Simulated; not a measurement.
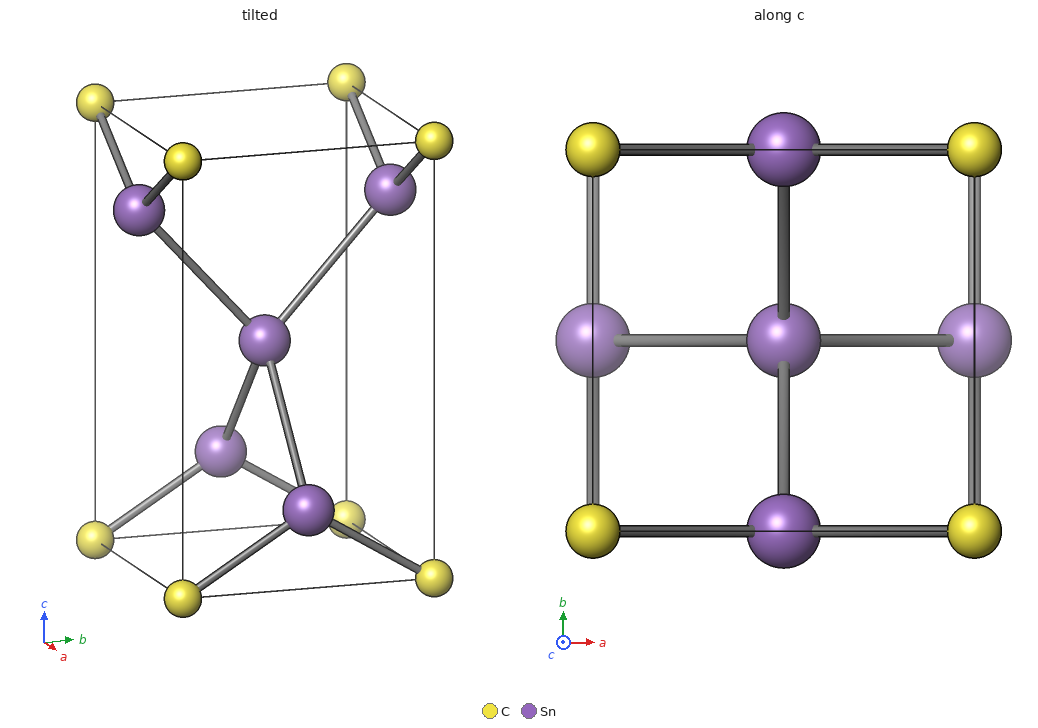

Structure drawing (ball-and-stick), viewed slightly off an axis and along the c axis. The lines enclose the conventional unit cell; boundary atoms appear with their images.

Sn$_{3}$C, space group P-4m2 (No. 115), a = 3.881 Å, b = 3.881 Å, c = 6.558 Å, α = 90.00°, β = 90.00°, γ = 90.00°. The structure was taken from a structure type filled with these elements by a generator (whether the compound takes this form wasn't checked). Earlier steps of the study may have refined or changed the cell and positions. It went into a calculation with the program.

This one geometry was computed with an electronic-structure code (DFT, plane waves, PAW) at three levels of theory: PBE with spin-orbit coupling, r2SCAN and PBE. It was relaxed beforehand with r2SCAN.

Question: Which level gives the highest pressure at this volume, and what does that say about its equilibrium volume?

Answer: Highest: PBE with spin-orbit coupling (1.8 GPa) and PBE (1.8 GPa), which points to the largest equilibrium volume. Lowest, with the smallest volume: r2SCAN (0.0 GPa). Levels within 0.5 GPa of each other can't be told apart.

Question: How does the band gap change with the level of theory?

Answer: All levels give a metal.

Question: Collect the results in a table.

Answer:
| level | cutoff (eV) | k-mesh of the run's cell | gap (eV) | pressure (GPa) |
| --- | --- | --- | --- | --- |
| PBE with spin-orbit coupling | 420 | 6×6×4 | metal | 1.8 |
| r2SCAN | 500 | 6×6×4 | metal | 0.0 |
| PBE | 420 | 6×6×4 | metal | 1.8 |

Gaps are taken on the k-mesh, the band path or extra points of each run.

Run times: 3 timed runs behind this (inputs of 4 atoms) took 4 to 16 s of wall time each, on 2 threads of Intel Xeon 6975P-C (Granite Rapids). Among them: PBE band structure, 4 s; r2SCAN single point, 5.2 s. Launch command: `dft run input.yaml --threads 2 --pin off --max-ram 2211MiB --backend cpu --events-out ev --progress --plain --runs-dir out`. The times give a sense of scale, and aren't a controlled comparison. The hosts were shared, so the times are rough. The program was a development build.
